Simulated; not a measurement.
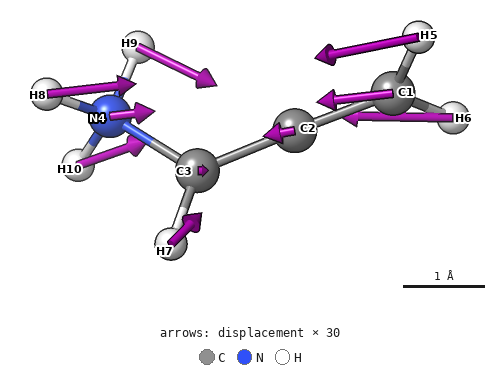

This is a relaxation of C3H6N (charge +1). The starting structure is drawn; purple arrows show the displacements, 30 times their true length. The two geometries are superimposed by the best rigid fit.

The picture is a ball-and-stick view, seen at a tilt.



Theory: RKS PBE0-D4/def2-TZVP. (force threshold 0.005 eV/Å; at most 200 steps)

Q: Which element moves most?

A: Hydrogen: up to 0.050 Å, against 0.033 Å for carbon.

Q: What happened in the run?

A: After 5 accepted moves (7 points after the start) the energy has fallen by 6.04 kJ/mol. Largest force component: 0.59 eV/Å at the start, 0.0036 eV/Å at the end. The line search rejected the trial steps at points 2, 5 of the run, counted from 0. The largest move after the best rigid fit is that of H5, 0.050 Å. Largest moves by element: H 0.050 Å, C 0.033 Å, N 0.020 Å. Among the contacts that change: C3–H7 1.102 → 1.082 Å, C1–H5 1.105 → 1.086 Å, C2–C3 1.316 → 1.298 Å, C1–C2 1.312 → 1.294 Å.

The PBE0-D4/def2-TZVP run behind this (10 atoms in its input) needed 24 s of wall time on 2 threads of Arm Neoverse V2. Command: `dft run in.yaml --threads 2 --pin off --events-out ev --progress --plain --max-ram 4352MiB`. The host was shared with other jobs. The program was a development build.
